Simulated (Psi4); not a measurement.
Run report: B₂O₂, excited-state calculation

The run: excited-state calculation of B₂O₂ (diboron dioxide). Method and program: TDA (CAM-B3LYP)/6-31G*, RKS (Psi4 1.11).

The geometry was optimised with CAM-B3LYP/6-31G*.

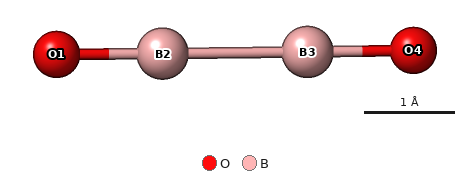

Figure 1. The input geometry (ball-and-stick view, seen on its broad side; atoms are numbered from 1 in the order of the input). Bond lengths as drawn: B–B 1.64 Å and B–O 1.20 Å.

Input file (input.dat)
```python
memory 1.6 GB

molecule system {
  O     -0.742371     0.458447     1.820067
  B     -0.302804     0.188248     0.738203
  B      0.301085    -0.186394    -0.739360
  O      0.745265    -0.461602    -1.818073
  symmetry c1
}

set {
  basis 6-31G*
  save_jk true
}

from psi4.driver.procrouting.response.scf_response import tdscf_excitations
E, wfn = energy('cam-b3lyp', return_wfn=True)
states = tdscf_excitations(wfn, states=4, tda=True)
```

Run on 1 thread of AMD EPYC (Zen 3), 192 GiB of memory available, shared host.

Run as:
```bash
psi4 -n 1 input.dat output.dat
```

What the program printed
```
Psi4 1.11 release

  Memory set to   1.490 GiB by Python driver.

   => Loading Basis Set <=

    Name: 6-31G*
    Role: ORBITAL
    Keyword: BASIS

         ---------------------------------------------------------
                                   SCF
                              RKS Reference
                        1 Threads,   1525 MiB Core
         ---------------------------------------------------------

  ==> Geometry <==

    Molecular point group: c1
    Full point group: C1

    Geometry (in Angstrom), charge = 0, multiplicity = 1:

       Center              X                  Y                   Z               Mass
    ------------   -----------------  -----------------  -----------------  -----------------
         O           -0.742877666866     0.459003444576     1.819712312965    15.994914619570
         B           -0.303310666866     0.188804444576     0.737848312965    11.009305360000
         B            0.300578333134    -0.185837555424    -0.739714687035    11.009305360000
         O            0.744758333134    -0.461045555424    -1.818427687035    15.994914619570

  Running in c1 symmetry.

  Rotational constants: A =  89356.07820  B =      0.11616  C =      0.11616 [cm^-1]
  Rotational constants: A = 2678827832.13764  B =   3482.46038  C =   3482.45604 [MHz]
  Nuclear repulsion =   66.693905215986632

  Charge       = 0
  Multiplicity = 1
  Electrons    = 26
  Nalpha       = 13
  Nbeta        = 13

  ==> Algorithm <==

  SCF Algorithm Type is DF.
  DIIS enabled.
  MOM disabled.
  Fractional occupation disabled.
  Guess Type is SAD.
  Energy threshold   = 1.00e-06
  Density threshold  = 1.00e-06
  Integral threshold = 1.00e-12

  ==> Primary Basis <==

  Basis Set: 6-31G*
    Blend: 6-31G*
    Number of shells: 24
    Number of basis functions: 60
    Number of Cartesian functions: 60
    Spherical Harmonics?: false
    Max angular momentum: 2

  ==> DFT Potential <==

   => LibXC <=

    Version 7.1.2

   => Composite Functional: CAM-B3LYP <=

    CAM-B3LYP Hyb-GGA Exchange-Correlation Functional

    Deriv               =              1
    GGA                 =           TRUE
    Meta                =          FALSE

    Exchange Hybrid     =           TRUE
    MP2 Hybrid          =          FALSE

   => Exchange Functionals <=

    0.3500         Becke 88 [omega = 0.3300]
    0.4600   Short-range recipe for B88 functional - erf [omega = 0.3300]

   => Exact (HF) Exchange <=

    0.4600            HF,LR [omega = 0.3300]
    0.1900               HF

   => Correlation Functionals <=

    0.1900   Vosko, Wilk & Nusair (VWN5)
    0.8100   Lee, Yang & Parr

   => LibXC Density Thresholds  <==

    XC_HYB_GGA_XC_CAM_B3LYP:  1.00E-14

   => Molecular Quadrature <=

    Radial Scheme          =       TREUTLER
    Pruning Scheme         =           NONE
    Nuclear Scheme         =       TREUTLER

    Blocking Scheme        =         OCTREE
    BS radius alpha        =              1
    Pruning alpha          =              1
    Radial Points          =             75
    Spherical Points       =            302
    Total Points           =          84941
    Total Blocks           =            718
    Max Points             =            256
    Max Functions          =             59
    Weights Tolerance      =       1.00E-15

   => Loading Basis Set <=

    Name: (6-31G* AUX)
    Role: JKFIT
    Keyword: DF_BASIS_SCF

  ==> Integral Setup <==

  DFHelper Memory: AOs need 0.027 GiB; user supplied 0.994 GiB.
  SCF_SUBTYPE=INCORE selected. In-core MEM_DF algorithm will be used.
  Using in-core AOs.

  ==> MemDFJK: Density-Fitted J/K Matrices <==

    J tasked:                   Yes
    K tasked:                   Yes
    wK tasked:                  Yes
    Omega:                3.300E-01
    Memory [MiB]:              1017
    Algorithm:                 Core
    Schwarz Cutoff:           1E-12
    Mask sparsity (%):       1.7222
    Fitting Condition:        1E-10

   => Auxiliary Basis Set <=

  Basis Set: (6-31G* AUX)
    Blend: CC-PVDZ-JKFIT
    Number of shells: 96
    Number of basis functions: 324
    Number of Cartesian functions: 324
    Spherical Harmonics?: false
    Max angular momentum: 3

  Cached 100.0% of DFT collocation blocks in 0.124 [GiB].

  Minimum eigenvalue in the overlap matrix is 2.6565299745E-03.
  Reciprocal condition number of the overlap matrix is 4.4382768582E-04.
    Using symmetric orthogonalization.

  ==> Pre-Iterations <==

  SCF Guess: Superposition of Atomic Densities via on-the-fly atomic UHF (no occupation information).

   -------------------------
    Irrep   Nso     Nmo
   -------------------------
     A         60      60
   -------------------------
    Total      60      60
   -------------------------

  ==> Iterations <==

                           Total Energy        Delta E     RMS |[F,P]|

   @DF-RKS iter SAD:  -198.99757189733359   -1.98998e+02   0.00000e+00
   @DF-RKS iter   1:  -199.85310666339603   -8.55535e-01   1.46103e-02 DIIS/ADIIS
   @DF-RKS iter   2:  -198.92452057150081    9.28586e-01   2.92808e-02 DIIS/ADIIS
   @DF-RKS iter   3:  -200.14578055636565   -1.22126e+00   1.86422e-03 DIIS/ADIIS
   @DF-RKS iter   4:  -200.14960580628494   -3.82525e-03   3.86711e-04 DIIS/ADIIS
   @DF-RKS iter   5:  -200.14981023396578   -2.04428e-04   8.62301e-05 DIIS
   @DF-RKS iter   6:  -200.14981977453539   -9.54057e-06   1.13933e-05 DIIS
   @DF-RKS iter   7:  -200.14981995580726   -1.81272e-07   4.63774e-07 DIIS
  Energy and wave function converged.

  ==> Post-Iterations <==

   Electrons on quadrature grid:
      Ntotal   =   25.9999997331 ; deviation = -2.669e-07

    Orbital Energies [Eh]
    ---------------------

    Doubly Occupied:

       1A    -19.263001     2A    -19.262993     3A     -6.900222
       4A     -6.899757     5A     -1.097784     6A     -1.097364
       7A     -0.602819     8A     -0.518486     9A     -0.504379
      10A     -0.468685    11A     -0.468685    12A     -0.444708
      13A     -0.444708

    Virtual:

      14A     -0.029530    15A     -0.029529    16A      0.109969
      17A      0.188724    18A      0.188734    19A      0.209313
      20A      0.360867    21A      0.426370    22A      0.426370
      23A      0.498487    24A      0.504095    25A      0.504096
      26A      0.817243    27A      0.838584    28A      0.932964
      29A      0.949759    30A      1.014087    31A      1.014092
      32A      1.135261    33A      1.135315    34A      1.151529
      35A      1.181556    36A      1.181556    37A      1.193176
      38A      1.193183    39A      1.332009    40A      1.332009
      41A      1.590721    42A      1.656829    43A      1.659899
      44A      1.659920    45A      1.920938    46A      1.920938
      47A      1.961280    48A      1.961280    49A      2.201741
      50A      2.371916    51A      2.371926    52A      2.687704
      53A      2.777298    54A      2.777299    55A      3.119175
      56A      3.206577    57A      3.437804    58A      4.107003
      59A      4.242566    60A      4.265592

    Final Occupation by Irrep:
              A
    DOCC [    13 ]
    NA   [    13 ]
    NB   [    13 ]

  @DF-RKS Final Energy:  -200.14981995580726

   => Energetics <=

    Nuclear Repulsion Energy =             66.6939052159866321
    One-Electron Energy =                -405.0239990121472147
    Two-Electron Energy =                 156.7104611490797481
    DFT Exchange-Correlation Energy =     -18.5301873087264539
    Empirical Dispersion Energy =           0.0000000000000000
    VV10 Nonlocal Energy =                  0.0000000000000000
    Total Energy =                       -200.1498199558072599

Computation Completed

Properties will be evaluated at   0.000000,   0.000000,   0.000000 [a0]

Properties computed using the SCF density matrix

 Multipole Moments:

 ------------------------------------------------------------------------------------
     Multipole            Electronic (a.u.)      Nuclear  (a.u.)        Total (a.u.)
 ------------------------------------------------------------------------------------

 L = 1.  Multiply by 2.5417464519 to convert [e a0] to [Debye]
 Dipole X            :         -0.0062294            0.0026147           -0.0036147
 Dipole Y            :          0.0067636           -0.0028392            0.0039244
 Dipole Z            :         -0.0042514            0.0017861           -0.0024654
 Magnitude           :                                                    0.0058775

 ------------------------------------------------------------------------------------

	total time  =          4 seconds =       0.07 minutes

******************************************************************************************
**********                               WARNING                                **********
**********       The names of excited state variables changed between 1.5       **********
**********     and 1.6. For a quick solution, remove the symmetry specifier     **********
**********   from the variable name. For full details, see 'Notes on Psivars'   **********
**********                        in the documentation.                         **********
******************************************************************************************

         ---------------------------------------------------------
                         TDSCF excitation energies
         ---------------------------------------------------------

  ==> Options <==

     Residual threshold  : 1.0000e-04
     Initial guess       : denominators
     Reference           : RHF
     Solver type         : TDA (Davidson)

  ==> Requested Excitations <==

      4 singlet states with A symmetry

  ==> Seeking the lowest 4 singlet states with A symmetry

                         Generalized Davidson Solver

  ==> Options <==

    Max number of iterations        = 60
    Eigenvector tolerance           = 1.0000e-04
    Max number of expansion vectors = 800

  => Iterations <=
                           Max[D[value]]     Max[|R|]   # vectors
  DavidsonSolver iter   1:   2.77530e-01  4.75964e-02     16
  DavidsonSolver iter   2:   9.77301e-03  7.70278e-03     20
  DavidsonSolver iter   3:   5.72652e-05  4.71472e-04     24
  DavidsonSolver iter   4:   2.03641e-07  2.55947e-05     28      Converged

******************************************************************************************
**********                               WARNING                                **********
**********  Length-gauge rotatory strengths are **NOT** gauge-origin invariant  **********
******************************************************************************************

                                    Excitation Energy         Total Energy        Oscillator Strength             Rotatory Strength
     #   Sym: GS->ES (Trans)        au              eV              au          au (length)    au (velocity)    au (length)    au (velocity)
    ---- -------------------- --------------- --------------- --------------- --------------- --------------- --------------- ---------------
     1        A->A (1 A)       0.24775         6.74170        -199.90207       0.0000          0.0000         -0.0000          0.0000
     2        A->A (1 A)       0.25571         6.95823        -199.89411       0.0000          0.0000         -0.0000         -0.0000
     3        A->A (1 A)       0.25571         6.95823        -199.89411       0.0000          0.0000         -0.0000         -0.0000
     4        A->A (1 A)       0.26770         7.28448        -199.88212       0.0000          0.0000         -0.0000         -0.0000

Contributing excitations
Only contributions with abs(coeff) > 1.00e-01 will be printed:

Excited State    1 (1 A):   0.24775 au   183.91 nm f = 0.0000
  Sums of squares: Xssq =  1.000000e+00
     10a  ->  18a     0.122046 ( 1.490%)
     11a  ->  17a    -0.122058 ( 1.490%)
     12a  ->  14a    -0.255122 ( 6.509%)
     12a  ->  15a     0.647401 (41.913%)
     13a  ->  14a    -0.647427 (41.916%)
     13a  ->  15a    -0.255112 ( 6.508%)

Excited State    2 (1 A):   0.25571 au   178.18 nm f = 0.0000
  Sums of squares: Xssq =  1.000000e+00
     10a  ->  18a     0.109262 ( 1.194%)
     11a  ->  17a     0.109264 ( 1.194%)
     12a  ->  15a     0.697086 (48.593%)
     13a  ->  14a     0.697063 (48.590%)

Excited State    3 (1 A):   0.25571 au   178.18 nm f = 0.0000
  Sums of squares: Xssq =  1.000000e+00
     10a  ->  17a     0.109267 ( 1.194%)
     11a  ->  18a    -0.109259 ( 1.194%)
     12a  ->  14a     0.697073 (48.591%)
     13a  ->  15a    -0.697076 (48.591%)

Excited State    4 (1 A):   0.26770 au   170.20 nm f = 0.0000
  Sums of squares: Xssq =  1.000000e+00
     10a  ->  14a     0.153126 ( 2.345%)
     10a  ->  15a    -0.673973 (45.424%)
     11a  ->  14a     0.673970 (45.424%)
     11a  ->  15a     0.153116 ( 2.344%)
     12a  ->  18a    -0.142136 ( 2.020%)
     13a  ->  17a     0.142144 ( 2.020%)

******************************************************************************************
**********                               WARNING                                **********
**********       The names of excited state variables changed between 1.5       **********
**********     and 1.6. For a quick solution, remove the symmetry specifier     **********
**********   from the variable name. For full details, see 'Notes on Psivars'   **********
**********                        in the documentation.                         **********
******************************************************************************************

    Psi4 run time: 0:00:08.81
```

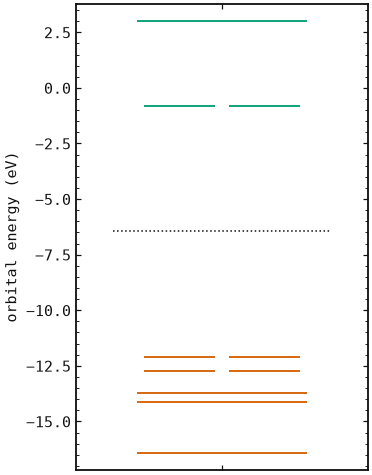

Figure 2. Orbital energies near the frontier; the dotted line parts filled from empty levels, and levels within 0.02 eV of each other stand side by side. Highest filled −12.10 eV, lowest empty −0.80 eV, 11.30 eV apart.

Results in brief

| quantity | value |
| --- | --- |
| outcome | converged |
| total energy | −200.149820 hartree |
| basis functions | 60 |
| HOMO | −12.10 eV |
| LUMO | −0.80 eV |
| dipole moment | 0.01 D |
| lowest excitation | 6.74 eV |
| wall time | 11 s |
| peak memory | 0.36 GiB |
